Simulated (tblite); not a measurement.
# GaBH4O (SMILES O[BH][GaH2]) at GFN2-xTB

What is the energy change on altering one bond length of GaBH4O at GFN2-xTB? Input form: a Python script.

The results are computed with tblite 0.8.0.

15 further runs of the same task are left out: 15 set aside as unsound or not needed.

## (1) Starting point

The species is GaBH4O (7 atoms), meant as a singlet with charge 0. SMILES: `O[BH][GaH2]`. The shape was relaxed beforehand at GFN2-xTB. This is one conformer, not always the lowest.

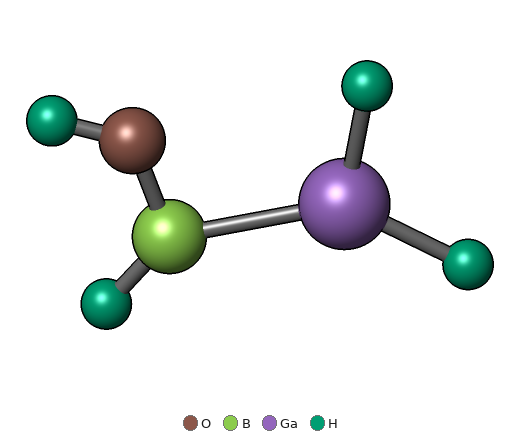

Viewed from a chosen angle; oxygen brown, boron green, gallium purple, hydrogen teal.

## (2) Vibrational wavenumbers at GFN2-xTB

geom.xyz

```xyz
7

O     -1.276764     0.109996    -0.445682
B     -0.125874    -0.414148    -0.860796
Ga     0.957023     0.180227     0.836967
H     -2.086850     0.056188    -0.963537
H     -0.017922    -0.980965    -1.891518
H      0.079473     0.977056     1.914610
H      2.470914     0.071647     1.409957
```

xtb_job.py

```python
# GFN2-xTB harmonic vibrations
import json
import numpy as np
from tblite.interface import Calculator
from tblite.interface import symbols_to_numbers
from ase.data import atomic_masses

symbols = list(map(str, np.loadtxt("geom.xyz", skiprows=2, usecols=0, dtype=str, ndmin=1)))
numbers = np.array(symbols_to_numbers(symbols))
positions = np.loadtxt("geom.xyz", skiprows=2, usecols=(1, 2, 3), ndmin=2) / 0.5291772

calc = Calculator("GFN2-xTB", numbers, positions, charge=0, uhf=0)
calc.set("verbosity", 0)
calc.set("accuracy", 0.01)
result = calc.singlepoint()
h = 0.005  # bohr
n = positions.size
H, D = np.zeros((n, n)), np.zeros((n, 3))
for a in range(n):
    g, d = [], []
    for sign in (1, -1):
        x = positions.ravel().copy()
        x[a] += sign * h
        calc.update(x.reshape(-1, 3))
        y = calc.singlepoint()
        g.append(y.get('gradient').ravel())
        d.append(y.get('dipole'))
    H[a], D[a] = (g[0] - g[1]) / (2 * h), (d[0] - d[1]) / (2 * h)
mass = np.repeat(atomic_masses[numbers], 3)
H = (H + H.T) / 2 / np.sqrt(np.outer(mass, mass))
# project out translations and rotations
com = positions - atomic_masses[numbers] @ positions / atomic_masses[numbers].sum()
T = [np.tile(v, len(numbers)) for v in np.eye(3)] + [np.cross(com, v).ravel() for v in np.eye(3)]
U, sv, _ = np.linalg.svd((np.array(T) * np.sqrt(mass)).T)
Q = U[:, (sv > 1e-3 * sv.max()).sum():]
w, V = np.linalg.eigh(Q.T @ H @ Q)
freq = np.sign(w) * np.sqrt(np.abs(w)) * 5140.487
inten = (((Q @ V).T / np.sqrt(mass)) @ D) ** 2
inten = inten.sum(axis=1) * 974.88
print(f"E = {result.get('energy'):.8f} Eh, max gradient {np.abs(result.get('gradient')).max():.2e} Eh/bohr")
print("mode   frequency/cm^-1   IR/(km/mol)")
for i, (v, s) in enumerate(zip(freq, inten), 1):
    print(f"{i:4d} {v:14.2f} {s:14.3f}")
zpe = freq[freq > 0].sum() / 2 / 219474.63
print(f"imaginary modes: {(freq < -10).sum()}, zero-point energy {zpe:.6f} Eh = {zpe * 627.5095:.4f} kcal/mol")
out = {k: np.asarray(result.get(k)).tolist() for k in ("energy", "gradient", "charges", "dipole", "orbital-energies", "orbital-occupations")}
out.update(symbols=symbols, positions=(positions * 0.529177210903).tolist(), frequencies=freq.tolist(), intensities=inten.tolist(), zpe=zpe)
json.dump(out, open("results.json", "w"))
```

Launch:

```console
$ python xtb_job.py
```

Standard output:

```text
E = -8.51799202 Eh, max gradient 1.85e-05 Eh/bohr
mode   frequency/cm^-1   IR/(km/mol)
   1         141.99          0.067
   2         167.45          1.410
   3         366.48         78.502
   4         378.77         95.996
   5         485.64        112.623
   6         527.72        168.501
   7         734.27        506.290
   8         827.63        188.313
   9         923.95        116.172
  10        1094.08        148.712
  11        1251.32        225.144
  12        1436.86        541.216
  13        1515.84        898.475
  14        2512.86        209.268
  15        3481.11         11.268
imaginary modes: 0, zero-point energy 0.036100 Eh = 22.6529 kcal/mol
```

Run time: 0.33 s. Hardware: 1 thread of Intel Xeon at 2.70GHz, shared host.

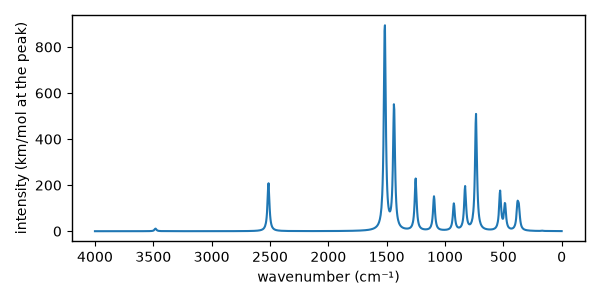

Harmonic infrared spectrum, unscaled, lines broadened by 10 cm⁻¹.

## (3) The distorted shape: energy and forces at GFN2-xTB

run.py

```python
# GFN2-xTB energy and gradient
import json
import numpy as np
from tblite.interface import Calculator

symbols = ["O", "B", "Ga", "H", "H", "H", "H"]
numbers = np.array([8, 5, 31, 1, 1, 1, 1])
positions = np.array([
    [-1.020081, -0.143370, -0.763812],
    [0.136359, -0.650580, -1.184232],
    [1.219819, -0.059690, 0.514908],
    [-1.830831, -0.203900, -1.279922],
    [0.249489, -1.210800, -2.218322],
    [0.086270, 0.997300, 1.907020],
    [2.728629, -0.192600, 1.096668],
]) / 0.52917721

calc = Calculator("GFN2-xTB", numbers, positions, charge=0, uhf=0)
calc.set("verbosity", 0)
calc.set("accuracy", 0.1)
calc.add("spin-polarization", 1.0)
sp = calc.singlepoint()

print(f"Energy: {sp.get('energy') * 627.5095:.8f} kcal/mol")
eps = np.atleast_2d(sp.get("orbital-energies")) * 27.211386
occ = np.atleast_2d(sp.get("orbital-occupations"))
filled = occ.sum(axis=0) if eps.shape[0] == 1 else occ[0]
homo = np.nonzero(filled > 0.5)[0].max()
print(f"HOMO {eps[0, homo]:.4f} eV")
if homo + 1 < eps.shape[1]:
    print(f"LUMO {eps[0, homo + 1]:.4f} eV, gap {eps[0, homo + 1] - eps[0, homo]:.4f} eV")
mu = sp.get("dipole") * 2.541746
print(f"|mu|: {np.linalg.norm(mu):.4f} D, components " + " ".join(f"{c:.4f}" for c in mu))
q = sp.get("charges")
g = sp.get("gradient")
print("atom     charge      dE/dx        dE/dy        dE/dz   (Eh/bohr)")
for i, s in enumerate(symbols):
    print(f"{s:<2}{i + 1:<3} {q[i]:9.4f} {g[i, 0]:12.7f} {g[i, 1]:12.7f} {g[i, 2]:12.7f}")
print(f"gradient norm {np.linalg.norm(g):.6f} Eh/bohr")
out = {k: np.asarray(sp.get(k)).tolist() for k in ("energy", "gradient", "charges", "dipole", "orbital-energies", "orbital-occupations")}
out.update(symbols=symbols, positions=(positions * 0.529177210903).tolist())
json.dump(out, open("results.json", "w"))
```

Launch:

```console
$ python run.py
```

Standard output:

```text
Energy: -5333.94336571 kcal/mol
HOMO -9.6998 eV
LUMO -7.1499 eV, gap 2.5499 eV
|mu|: 6.1378 D, components -2.4488 -2.1098 -5.2177
atom     charge      dE/dx        dE/dy        dE/dz   (Eh/bohr)
O 1     -0.3446   -0.0029354    0.0023029    0.0029382
B 2      0.2979    0.0083064   -0.0021926   -0.0000751
Ga3      0.1848    0.0145097   -0.0146242   -0.0197247
H 4      0.3096    0.0004719   -0.0003541   -0.0002700
H 5     -0.0835   -0.0011080   -0.0000432   -0.0007057
H 6     -0.2364   -0.0161166    0.0154834    0.0205711
H 7     -0.1278   -0.0031281   -0.0005720   -0.0027338
gradient norm 0.043037 Eh/bohr
```

Run time: 0.2 s. Hardware: 1 thread of Intel Xeon at 2.70GHz, shared host.

## (4) Outcome

At GFN2-xTB:

```
                                                          quantity        value
                                         first shape: total energy  -8.51799 Eh
                                        first shape: dipole moment       5.23 D
                                          first shape: HOMO energy    -10.04 eV
                                          first shape: LUMO energy     -6.93 eV
                                        first shape: HOMO–LUMO gap      3.11 eV
                             first shape: largest force on an atom   0.001 eV/Å
                           first shape: lowest harmonic wavenumber     142 cm⁻¹
                          first shape: highest harmonic wavenumber    3481 cm⁻¹
                                    first shape: zero-point energy  94.8 kJ/mol
                                     distorted shape: total energy  -8.50018 Eh
                                    distorted shape: dipole moment       6.14 D
                                      distorted shape: HOMO energy     -9.70 eV
                                      distorted shape: LUMO energy     -7.15 eV
                                    distorted shape: HOMO–LUMO gap      2.55 eV
                         distorted shape: largest force on an atom   1.562 eV/Å
energy change with the Ga3–H6 bond stretched from 1.602 to 2.083 Å     0.485 eV
```

In words: With the Ga3–H6 bond stretched from 1.602 to 2.083 Å the energy rises by 0.48 eV (11.2 kcal/mol). All 15 modes (first shape) are real, so the shape is a minimum at this level. Mulliken charges (distorted shape) run from -0.34 on O1 to +0.31 on H4.
